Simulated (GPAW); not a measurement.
# Quasiparticle gap of GeCl2 (2H monolayer) in GPAW, part 2 of 2

Aim: the G0W0 gap of GeCl2 (2H monolayer) on PBE, step by step.

GPAW 26.7.0; PBE and many-body steps on it, plane waves. Known limits of the many-body steps: not at the basis limit; no spin-orbit coupling.

So far. Step 3 (Ground state): The gap is indirect, with the least direct gap 0.10 eV higher. Step 4 (Empty states on the mesh, 9×9×1 mesh, 287 bands): On this mesh the gap is 3.016 eV.

## 5. Screening and self-energy, 9×9×1 mesh, 128 bands, screening to 48 eV

Now the one-shot GW correction: screening in the RPA, then the self-energy of the levels asked for.

This step: G0W0 on PBE, plane waves, PAW.

run.py reads:

```python
import json
import numpy as np
from gpaw.mpi import world
from gpaw.response.g0w0 import G0W0

gw = G0W0('full.gpw',
    filename='gw',
    kpts=[0, 2, 6],
    bands=(7, 11),
    ecut=48,
    nbands=128,
    truncation='2D',
    integrate_gamma='sphere',
    q0_correction=True,
    frequencies={'type': 'nonlinear', 'domega0': 0.15, 'omega2': 15.0},
    eta=0.1,
    nblocksmax=True)
gw.calculate()
res = {mode: {k: v for k, v in r.items() if k != 'sigma_eskwn'}
       for mode, r in gw.all_results.items()}

if world.rank == 0:
    with open('result.json', 'w') as f:
        json.dump(res, f, default=lambda x: x.tolist())
```

On the command line:

```sh
$ mpirun -n 8 gpaw python run.py
```

Numbers of over 12 decimals in the logs are rounded to 6 here.

What it wrote:

```text
Using integrator: PointIntegrator
NonLinearFrequencyDescriptor(from 0.000 to 62.662 eV, 154 points)
Nonperiodic BCs:  [False False  True]
Using integrator: PointIntegrator
NonLinearFrequencyDescriptor(from 0.000 to 62.662 eV, 154 points)
Nonperiodic BCs:  [False False  True]
Applying analytical 2D correction to W:
    Evaluating Gamma point contribution to W on a 15x15x1 grid
  ___  _ _ _
 |   || | | |
 | | || | | |
 |__ ||_____|
 |___|

BZ k-points: Symmetries present (total): 12

  [... matrices ...]
81 k-points: 9 x 9 x 1 Monkhorst-Pack grid
12 k-points in the irreducible part of the Brillouin zone
       k-points in crystal coordinates                weights
   0:     0.00000000    0.00000000    0.00000000          1/81
   1:     0.11111111    0.00000000    0.00000000          6/81
   2:     0.22222222   -0.11111111    0.00000000          6/81
   3:     0.22222222    0.00000000    0.00000000          6/81
   4:     0.33333333   -0.11111111    0.00000000         12/81
   5:     0.33333333    0.00000000    0.00000000          6/81
   6:     0.33333333    0.33333333    0.00000000          2/81
   7:     0.44444444   -0.22222222    0.00000000          6/81
   8:     0.44444444   -0.11111111    0.00000000         12/81
   9:     0.44444444    0.00000000    0.00000000          6/81
          ...
  11:     0.44444444    0.44444444    0.00000000          6/81

Distributing spins, k-points and bands (1 x 3 x 4) over 1 process
Number of blocks: 8

Quasi particle states:
k-points (IBZ indices): [0, 2, 6]
Band range: (7, 11)
  [... matrices ...]
Computational parameters:
Plane wave cut-off: 48 eV
Number of bands: 128
Coulomb cutoff: 2D
Broadening: 0.1 eV

fxc modes: GW
Kernel: RPA
Using full-frequency real axis integration
Summing all q:

Calculating screened Coulomb potential
2D Coulomb truncation
NonLinearFrequencyDescriptor(from 0.000 to 62.662 eV, 154 points)
Removing empty qpoint cache files...

Calculating chi0 body with:
    Ground state adapter containing:
    Number of spins: 1
    Number of kpoints: 81
    Number of irreducible kpoints: 12
    Number of completely occupied states: 9
    Number of partially occupied states: 9
    Occupied states memory: 3.84521484375 M / cpu

    Linear response parametrization:
    q_c: [0.0, 0.0, 0.0]
    Number of frequency points: 154
    Planewave cutoff: 48.0
    Number of bands: 128
    Number of planewaves: 123
    Broadening (eta): 0.1
    comm.size: 8
    kncomm.size: 1
    blockcomm.size: 8

    Memory estimate of potentially large arrays:
        chi0_wGG: 4.443867 M / cpu
Integrating chi0 body.

Symmetries of q_c:
    Direct symmetries (Uq -> q): 12
    Indirect symmetries (TUq -> q): 12
In total 24 allowed symmetries.

  [... matrices ...]
12 groups of equivalent kpoints. 85.185185% reduction.

Integral kind: spectral function
Integrating chi0 head and wings.

Symmetries of q_c:
    Direct symmetries (Uq -> q): 12
    Indirect symmetries (TUq -> q): 12
In total 24 allowed symmetries.

  [... matrices ...]
12 groups of equivalent kpoints. 85.185185% reduction.

Integral kind: spectral function wings

Calculating chi0 body with:
    Ground state adapter containing:
    Number of spins: 1
    Number of kpoints: 81
    Number of irreducible kpoints: 12
    Number of completely occupied states: 9
    Number of partially occupied states: 9
[... the further q-points ...]

Results:
f:      Occupation numbers
eps:     KS-eigenvalues [eV]
vxc:     KS vxc [eV]
exx:     Exact exchange [eV]
sigma:   Self-energies [eV]
dsigma:  Self-energy derivatives
Z:       Renormalization factors
qp:      QP-energies [eV]

k-point 0 (0): (0.000, 0.000, 0.000)                GW
band       f     eps     vxc     exx   sigma  dsigma       Z      qp
                                                                   GW
   7   1.000  -4.253 -17.027 -20.891   2.845  -0.369   0.731  -4.998
   8   1.000  -3.851 -16.026 -18.943   1.974  -0.336   0.749  -4.557
   9   0.000   0.175 -12.224  -8.064  -2.784  -0.250   0.800   1.275
  10   0.000   1.037 -13.037  -8.268  -3.067  -0.294   0.773   2.353

k-point 1 (2): (0.222, -0.111, 0.000)                GW
band       f     eps     vxc     exx   sigma  dsigma       Z      qp
                                                                   GW
   7   1.000  -4.415 -16.780 -20.716   2.868  -0.373   0.728  -5.193
   8   1.000  -3.295 -17.125 -19.901   1.974  -0.322   0.756  -3.902
   9   0.000   0.427 -12.541  -8.211  -2.835  -0.302   0.768   1.576
  10   0.000   0.974 -13.666  -9.222  -2.813  -0.288   0.776   2.240

k-point 2 (6): (0.333, 0.333, 0.000)                GW
band       f     eps     vxc     exx   sigma  dsigma       Z      qp
                                                                   GW
   7   1.000  -4.228 -16.729 -20.815   2.955  -0.372   0.729  -5.052
   8   1.000  -3.395 -16.785 -19.601   1.968  -0.324   0.755  -4.036
   9   0.000  -0.280 -13.015  -9.120  -2.420  -0.296   0.772   0.858
  10   0.000   1.733 -14.448  -9.561  -3.102  -0.330   0.752   3.075
```

It took 3.1 min on 8 MPI ranks of Intel Xeon Platinum 8375C at 2.90GHz (Ice Lake), shared host; peak memory 3.1 GiB.

This step gave:

* G0W0 gap on the points computed: 4.760 eV
* least direct G0W0 gap on the computed points: 4.894 eV
* Z at the valence top: 0.7562
* Z at the conduction bottom: 0.7719
* starting gap on the mesh: 3.016 eV
* k of the valence top: 0.2222, -0.1111, 0
* k of the conduction bottom: 0.3333, 0.3333, 0

The gap on the mesh goes from 3.02 eV to 4.76 eV, a correction of +1.74 eV.

Limits: finite bands, cutoff and mesh; no spin-orbit coupling. v1 is the top filled band, c1 the lowest empty one. Levels before and after the correction, in eV, zero at the valence-band top of each column:

```
           conduction bottom  valence top
Kohn-Sham               3.02         0.00
     G0W0               4.76         0.00
```

```
                         level  energy (eV)
Kohn-Sham  (0.222 -0.111 0) v2       -1.120
Kohn-Sham  (0.222 -0.111 0) v1        0.000
Kohn-Sham  (0.222 -0.111 0) c1        3.723
Kohn-Sham  (0.222 -0.111 0) c2        4.269
Kohn-Sham   (0.333 0.333 0) v2       -0.933
Kohn-Sham   (0.333 0.333 0) v1       -0.099
Kohn-Sham   (0.333 0.333 0) c1        3.016
Kohn-Sham   (0.333 0.333 0) c2        5.028
     G0W0  (0.222 -0.111 0) v2       -1.291
     G0W0  (0.222 -0.111 0) v1        0.000
     G0W0  (0.222 -0.111 0) c1        5.477
     G0W0  (0.222 -0.111 0) c2        6.142
     G0W0   (0.333 0.333 0) v2       -1.151
     G0W0   (0.333 0.333 0) v1       -0.134
     G0W0   (0.333 0.333 0) c1        4.760
     G0W0   (0.333 0.333 0) c2        6.976
```

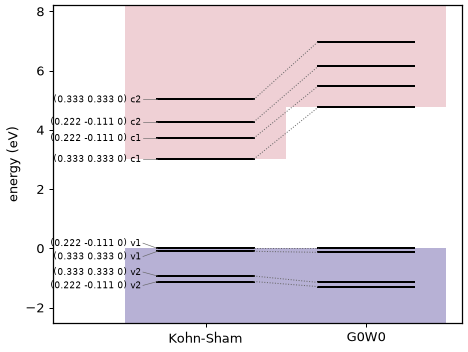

Levels before and after the correction. Shaded: valence and conduction bands.

## 6. Where the time went

Times are wall times on 8 MPI ranks of Intel Xeon Platinum 8375C at 2.90GHz (Ice Lake), shared host, good to a factor of about two.

```csv
step,time,share,memory (GiB)
relaxation,1.7 min,26 %,1.7
ground state,11 s,3 %,1.3
empty states on the mesh,93 s,24 %,8.4
screening and self-energy,3.1 min,47 %,3.1
```

## 7. What came out

| Property | Result |
| --- | --- |
| PBE gap | 3.02 eV, indirect |
| G0W0 gap on the mesh | 4.76 eV |
| GW settings | 9×9×1 mesh, 128 bands, screening to 48 eV, full frequency, Hilbert transform |
| known limits | not at the basis limit; no spin-orbit coupling |

In words: G0W0 moves the gap on the mesh from 3.02 eV to 4.76 eV (+1.74 eV), with Z of 0.76 and 0.77 at the edges. Only 3 of the mesh's irreducible points were corrected, so a valley elsewhere could overtake. The dearest step here is «screening and self-energy». Bands and cutoff are finite, so the gap is not at the basis limit. The miss can reach some tenths of an eV and take either sign; the mesh is an error of its own. These stock PAW sets were not made for GW; the filled d or f shell of Ge lies in the frozen core, which bears on start and correction. In the G0W0 run levels were corrected at 3 k points alone, so a gap called «on the mesh» is the least over those, and an edge elsewhere would be missed. The many-body steps are scalar-relativistic: spin-orbit coupling is not in them.

[Paths, hosts, dates, memory and timing lines, banners, echoed tables and standing remarks are left out of the program output.]

[Logs are printed without paths, hosts, clocks, repeated set-up lines and the standing remarks that a program may print on its own settings, such as how far it seeks lower states.]

[Runs of the session that timed out or met a known fault of the program may be left out.]

[Hosts, paths, dates, database ids (printed as entryN), source tags and the programs' standing remarks are cut or masked in the printed files.]
